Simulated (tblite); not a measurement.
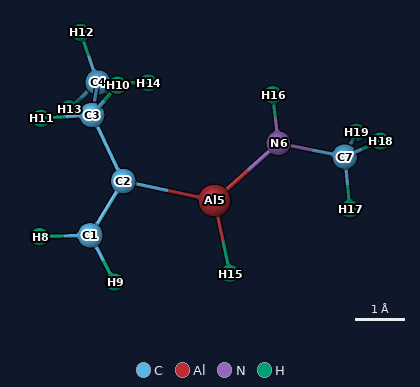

*The structure as given in the input (ball-and-stick view, seen at a tilt; atoms are numbered from 1 in the order of the input). Sticks mark near contacts.*

Bond lengths as drawn: Al–C 1.99 Å, Al–H 1.54 Å, Al–N 1.79 Å, C–C 1.33 to 1.53 Å, C–H 1.08 to 1.10 Å, C–N 1.46 Å and H–N 1.02 Å.

Frequency calculation of C$_{5}$H$_{12}$AlN

- system: C$_{5}$H$_{12}$AlN, SMILES C=[C](CC)[AlH][NH]C
- method: GFN2-xTB harmonic vibrations, gas phase (tblite 0.8.0)

It belongs to a series of runs on one base structure; here: H on C replaced by CH3.

### Log
```
mode    cm-1     km/mol
  1      34.4      0.27
  2      53.8      0.17
  3      68.4      0.21
  4      78.2      1.29
  5     110.9      0.55
  6     167.1      1.25
  7     194.9      1.03
  8     201.3      9.57
  9     228.5      1.92
 10     326.7     13.79
 11     405.8     26.74
 12     504.4     47.64
 13     505.8    122.49
 14     538.2     14.19
 15     626.2    129.33
 16     707.5      2.18
 17     734.1    223.46
 18     827.0      6.59
 19     898.5     10.51
 20     901.4     21.48
 21    1003.4     53.96
 22    1010.9      2.49
 23    1068.5      3.40
 24    1083.1      1.52
 25    1103.5      8.40
 26    1104.7     84.06
 27    1194.4      4.98
 28    1237.5      1.57
 29    1305.2      1.65
 30    1312.5     52.83
 31    1399.7      0.08
 32    1399.7      1.06
 33    1411.6      2.66
 34    1475.2      0.15
 35    1485.5      2.09
 36    1486.5      4.06
 37    1498.6      2.67
 38    1499.1      1.45
 39    1639.8      0.03
 40    1772.3    332.69
 41    2912.2     62.11
 42    2930.8     51.15
 43    2936.7     94.32
 44    2944.5     45.18
 45    2978.9     53.34
 46    2986.4     34.63
 47    2991.7     20.43
 48    3025.4     52.04
 49    3027.2     92.04
 50    3031.2     34.60
 51    3325.6      9.68
```

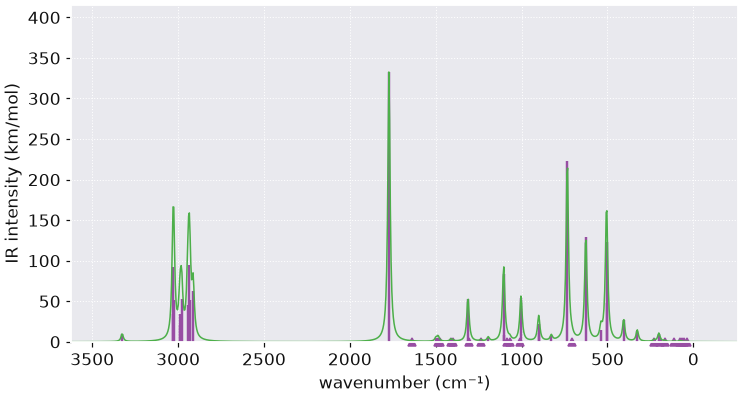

*Harmonic infrared spectrum, unscaled: sticks (degenerate modes added up, dark ones marked on the axis) with a Lorentzian envelope of 16 cm⁻¹ full width, scaled to the tallest stick.*

51 modes from 34 to 3326 cm⁻¹, none imaginary. The strongest line is at 1772 cm⁻¹ (333 km/mol).

The run was set up as follows.

### The input
```
{"job": {"kind": "ir", "xc": "GFN2-xTB", "basis": "xTB"}, "charge": 0, "multiplicity": 1}
C     -1.220066    -0.476036    -2.142886
C     -0.898307    -0.511122    -0.850722
C     -1.852861    -1.001985     0.203102
C     -2.115054     0.108396     1.216618
Al     0.920779     0.228245    -0.537291
N      1.833540     0.234303     1.001257
C      3.148643     0.816143     1.257145
H     -2.168131    -0.810316    -2.546146
H     -0.505777    -0.094960    -2.866729
H     -1.402685    -1.855607     0.719543
H     -2.795463    -1.333367    -0.243962
H     -2.710344    -0.254381     2.051829
H     -2.644318     0.933716     0.744913
H     -1.163399     0.487549     1.594247
H      1.591529     0.835215    -1.788454
H      1.487521    -0.217497     1.844194
H      3.504415     1.280786     0.337205
H      3.875099     0.056315     1.562485
H      3.105074     1.583854     2.036755
```

The first line tells a small driver script what to run in tblite; the rest is the geometry in Å.

Launch command:
```bash
OMP_NUM_THREADS=1 python <driver script> task.json out
```

### Key numbers

| quantity | value |
| --- | --- |
| outcome | converged |
| total energy | −565.5590 eV |
| zero-point energy | 96.7750 kcal/mol |
| hardware | 1 CPU thread, shared host |
| wall time | 1.1 s |
| peak memory | 0.18 GiB |

Hardware used: one thread of Arm Neoverse N1. The machine was shared with other jobs.
